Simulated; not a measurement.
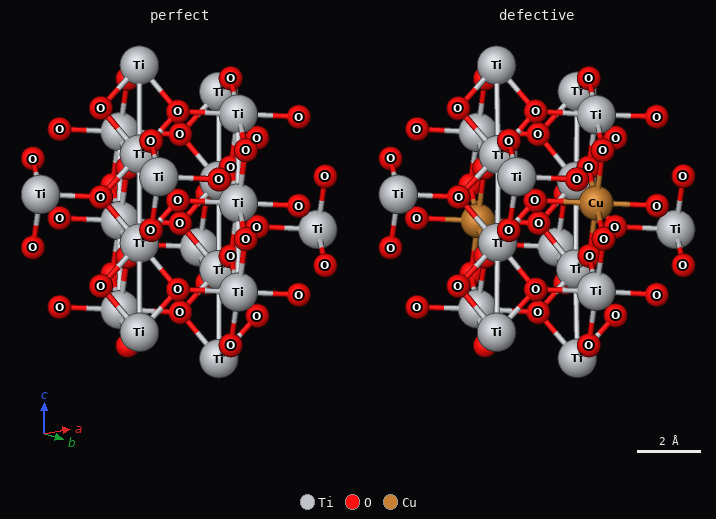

Left: perfect TiO2. Right: the same region with a pair of point defects, after relaxing the atoms in a supercell of 72 sites. A ball-and-stick model of the atoms within 5.3 Å of one point, seen from a free direction.

Level of theory: DFT, PBEsol, PAW, plane waves. Settings: plane-wave cutoff 420 eV; k-point mesh 1 × 1 × 1; mesh shifted by (0.25, 0.25, 0.25); collinear spin. Fermi-Dirac smearing of 0.01 eV. The axes drawn are those of the host's conventional cell.

**Which defect is it?**

Two titanium atoms are replaced by copper, the two sites 4.6 Å apart.

The charge state of the cell is 0.

**How does the lattice respond?**

One site: in the host the Ti atom has 6 O at 1.94 to 1.98 Å; the Cu atom ends with 6 O at 1.92 to 2.00 Å. The other site: in the host the Ti atom has 6 O at 1.94 to 1.98 Å; the Cu atom ends with 6 O at 1.92 to 2.00 Å. Of the host's atoms, a titanium atom moves furthest from its site, by 0.04 Å. The cell's net moment is 2.00 μB.

Cost: the PBEsol relaxation behind this (72 atoms in its input) needed 7.4 s on one NVIDIA GB200 GPU, with 8 threads of Arm Neoverse V2. The machine was shared, and the program was a development build.
